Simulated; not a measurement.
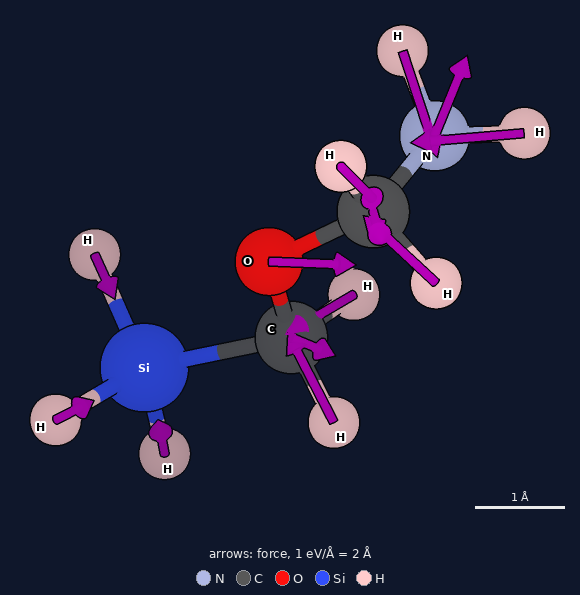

Starting geometry of C₂H₉NOSi with the computed forces as purple arrows. A ball-and-stick model, seen from a free direction.

The start comes from PBE-D4/def2-SVP.

The calculation used RKS PBE0-D4/def2-TZVP. Set-up: force threshold 0.005 eV/Å; at most 150 steps.

**What follows when this structure is relaxed?**

It isn't relaxed: the largest force vector, on an H atom, is 0.65 eV/Å. The final displacements have little in common with the starting forces (cosine between the two patterns 0.19). Over 9 accepted moves (10 points after the start) the energy falls by 0.056 eV. Largest force component: 0.57 eV/Å at the start, 0.0022 eV/Å at the end. The line search rejected the trial step at point 8 of the run, counted from 0. An H atom moves most after the best rigid fit: 0.13 Å. Largest moves by element: H 0.13 Å, O 0.11 Å, C 0.08 Å, N 0.06 Å, Si 0.03 Å. Among the contacts that change: C–H 1.119 → 1.100 Å, C–Si 1.901 → 1.883 Å, H–Si 1.507 → 1.489 Å, H–N 1.025 → 1.010 Å. The run took 38 s on 4 threads of Arm Neoverse V2 (shared host).
